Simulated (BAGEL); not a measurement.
# C2HCl2Si (SMILES C#C[Si](Cl)Cl): UHF/3-21G (density fitting with qzvpp-jkfit)

What is the vertical doublet–quartet gap of C2HCl2Si at UHF/3-21G (density fitting with qzvpp-jkfit)? 

The results are computed with BAGEL 1.2.2.

3 further runs of the same task are left out: 1 that didn't finish, 2 set aside as unsound or not needed.

## Step 1: The structure to begin with

The species is C2HCl2Si (6 atoms), meant as a doublet with charge 0. SMILES: `C#C[Si](Cl)Cl`. The coordinates come from a PBE0-D4/def2-TZVP relaxation.

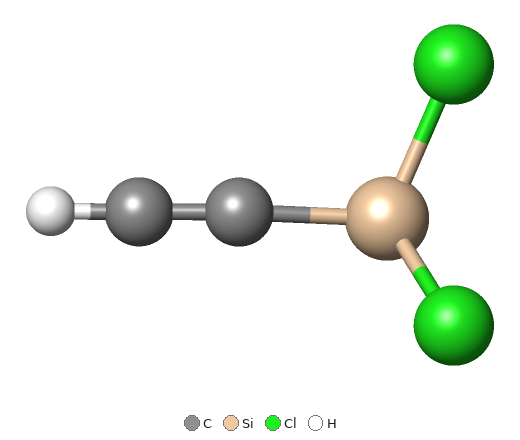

Viewed from a chosen angle; carbon grey, silicon light orange, chlorine green, hydrogen white.

## Step 2: The energy at UHF/3-21G (density fitting with qzvpp-jkfit)

Input file input.json:

```json
{ "bagel": [

{
  "title": "molecule",
  "basis": "3-21g",
  "df_basis": "qzvpp-jkfit",
  "angstrom": true,
  "geometry": [
    { "atom": "C", "xyz": [    1.324500,    0.483500,    1.111500 ] },
    { "atom": "C", "xyz": [    0.521500,    0.095400,    0.297200 ] },
    { "atom": "Si", "xyz": [   -0.504400,   -0.583800,   -1.021800 ] },
    { "atom": "Cl", "xyz": [   -1.914000,   -1.830600,   -0.226100 ] },
    { "atom": "Cl", "xyz": [   -1.406000,    0.937000,   -2.046300 ] },
    { "atom": "H", "xyz": [    2.020400,    0.834500,    1.839400 ] }
  ]
},
{ "title": "uhf", "nopen": 1 },
{ "title": "print", "file": "orbitals.molden", "orbitals": true }

]}
```

Launch:

```console
BAGEL_NUM_THREADS=1 BAGEL input.json > input.out
```

The log of the run:

```text
* using 1 threads per process

  ===============================================================
  ===============================================================

  *** Geometry ***

  { "atom" : "C", "xyz" : [      2.502942,      0.913683,      2.100431 ] },
  { "atom" : "C", "xyz" : [      0.985492,      0.180280,      0.561627 ] },
  { "atom" : "Si", "xyz" : [     -0.953178,     -1.103222,     -1.930922 ] },
  { "atom" : "Cl", "xyz" : [     -3.616936,     -3.459333,     -0.427267 ] },
  { "atom" : "Cl", "xyz" : [     -2.656955,      1.770673,     -3.866947 ] },
  { "atom" : "H", "xyz" : [      3.818003,      1.576976,      3.475962 ] },

  Number of auxiliary basis functions:      552

  Since a DF basis is specified, we compute 2- and 3-index integrals:
    o Being stored without compression. Storage requirement is 0.015 GB

  Number of basis functions:       59
  Number of electrons      :       61

    * METHOD: MOLECULE                             0.17

  *** Open-shell HF ***

  === Nuclear Repulsion ===
   293.7742620507

      * DIIS with orbital gradients will be used.

  === UHF iteration (3-21g) ===
      0      -1277.77484696          0.02483791           0.12
      1      -1277.86905311          0.00969983           0.11
      2      -1277.88063292          0.00525261           0.11
      3      -1277.88344954          0.00163434           0.11
      4      -1277.88389679          0.00049165           0.11
      5      -1277.88407285          0.00011283           0.11
      6      -1277.88415386          0.00005217           0.11
      7      -1277.88419555          0.00004140           0.11
      8      -1277.88423701          0.00003768           0.11
      9      -1277.88437277          0.00002979           0.12
     10      -1277.88450027          0.00001893           0.11
     11      -1277.88460009          0.00001368           0.11
     12      -1277.88466887          0.00000837           0.11
     13      -1277.88470888          0.00000623           0.12
     14      -1277.88472501          0.00000498           0.11
     15      -1277.88474304          0.00000333           0.11
     16      -1277.88474919          0.00000292           0.11
     17      -1277.88475388          0.00000275           0.11
     18      -1277.88475398          0.00000241           0.11
     19      -1277.88475389          0.00000095           0.11
     20      -1277.88475401          0.00000054           0.11
     21      -1277.88475410          0.00000028           0.11
     22      -1277.88475412          0.00000015           0.12
     23      -1277.88475413          0.00000009           0.11
     24      -1277.88475413          0.00000009           0.11
     25      -1277.88475413          0.00000009           0.11
     26      -1277.88475413          0.00000008           0.12
     27      -1277.88475414          0.00000006           0.13
     28      -1277.88475414          0.00000003           0.13
     29      -1277.88475414          0.00000001           0.11
     30      -1277.88475414          0.00000001           0.11
    * SCF iteration converged.

    * S^2 (UHF) is 0.8339

    * Permanent dipole moment:
           (   -1.415525,    -0.036614,    -0.451379) a.u.

    * METHOD: UHF                                  3.66

    * METHOD: PRINT                                0.00

  ===============================================================
```

Wall time 4.2 s (1 thread of Intel Xeon 6975P-C (Granite Rapids), shared host); peak memory 0.11 GiB.

## Step 3: The quartet

Input file job.json:

```json
{ "bagel": [

{
  "title": "molecule",
  "basis": "3-21g",
  "df_basis": "qzvpp-jkfit",
  "angstrom": true,
  "geometry": [
    { "atom": "C", "xyz": [       1.324500,       0.483500,       1.111500 ] },
    { "atom": "C", "xyz": [       0.521500,       0.095400,       0.297200 ] },
    { "atom": "Si", "xyz": [      -0.504400,      -0.583800,      -1.021800 ] },
    { "atom": "Cl", "xyz": [      -1.914000,      -1.830600,      -0.226100 ] },
    { "atom": "Cl", "xyz": [      -1.406000,       0.937000,      -2.046300 ] },
    { "atom": "H", "xyz": [       2.020400,       0.834500,       1.839400 ] }
  ]
},

{
  "title": "uhf",
  "nopen": 3
},

{
  "title": "print",
  "file": "orbitals.molden",
  "orbitals": true
}

]}
```

Launch:

```console
BAGEL_NUM_THREADS=1 BAGEL job.json > job.out
```

The log of the run:

```text
* using 1 threads per process

  ===============================================================
  ===============================================================

  *** Geometry ***

  { "atom" : "C", "xyz" : [      2.502942,      0.913683,      2.100431 ] },
  { "atom" : "C", "xyz" : [      0.985492,      0.180280,      0.561627 ] },
  { "atom" : "Si", "xyz" : [     -0.953178,     -1.103222,     -1.930922 ] },
  { "atom" : "Cl", "xyz" : [     -3.616936,     -3.459333,     -0.427267 ] },
  { "atom" : "Cl", "xyz" : [     -2.656955,      1.770673,     -3.866947 ] },
  { "atom" : "H", "xyz" : [      3.818003,      1.576976,      3.475962 ] },

  Number of auxiliary basis functions:      552

  Since a DF basis is specified, we compute 2- and 3-index integrals:
    o Being stored without compression. Storage requirement is 0.015 GB

  Number of basis functions:       59
  Number of electrons      :       61

    * METHOD: MOLECULE                             0.17

  *** Open-shell HF ***

  === Nuclear Repulsion ===
   293.7742620507

      * DIIS with orbital gradients will be used.

  === UHF iteration (3-21g) ===
      0      -1277.61072290          0.02148075           0.11
      1      -1277.69983001          0.00730690           0.11
      2      -1277.71239133          0.00296075           0.10
      3      -1277.71474802          0.00098013           0.11
      4      -1277.71566443          0.00034789           0.10
      5      -1277.71588723          0.00021823           0.10
      6      -1277.71603522          0.00008108           0.10
      7      -1277.71608496          0.00005019           0.10
      8      -1277.71613383          0.00003189           0.11
      9      -1277.71616658          0.00002309           0.11
     10      -1277.71619211          0.00001191           0.11
     11      -1277.71619830          0.00000506           0.11
     12      -1277.71619857          0.00000169           0.11
     13      -1277.71619858          0.00000062           0.11
     14      -1277.71619858          0.00000022           0.10
     15      -1277.71619858          0.00000009           0.10
     16      -1277.71619858          0.00000007           0.11
     17      -1277.71619858          0.00000005           0.10
     18      -1277.71619858          0.00000003           0.10
     19      -1277.71619858          0.00000003           0.10
     20      -1277.71619858          0.00000003           0.10
     21      -1277.71619858          0.00000002           0.10
     22      -1277.71619858          0.00000002           0.10
     23      -1277.71619858          0.00000001           0.10
     24      -1277.71619858          0.00000001           0.10
     25      -1277.71619858          0.00000001           0.10
    * SCF iteration converged.

    * S^2 (UHF) is 3.7934

    * Permanent dipole moment:
           (   -1.553504,    -0.113421,    -0.606709) a.u.

    * METHOD: UHF                                  2.82

    * METHOD: PRINT                                0.00

  ===============================================================
```

It took 3.3 s on 1 thread of Intel Xeon 6975P-C (Granite Rapids), shared host; peak memory 0.11 GiB.

## Step 4: What came out

Level: UHF/3-21G (density fitting with qzvpp-jkfit).

| quantity | value |
| --- | --- |
| doublet: total energy | -1277.88475 Eh |
| doublet: dipole moment | 3.78 D |
| doublet: ⟨S²⟩ | 0.834 |
| quartet: total energy | -1277.71620 Eh |
| quartet: dipole moment | 4.25 D |
| quartet: ⟨S²⟩ | 3.793 |
| vertical energy of the quartet above the doublet | 4.587 eV |

What this shows: At this shape the quartet lies 4.59 eV (443 kJ/mol) above the doublet.
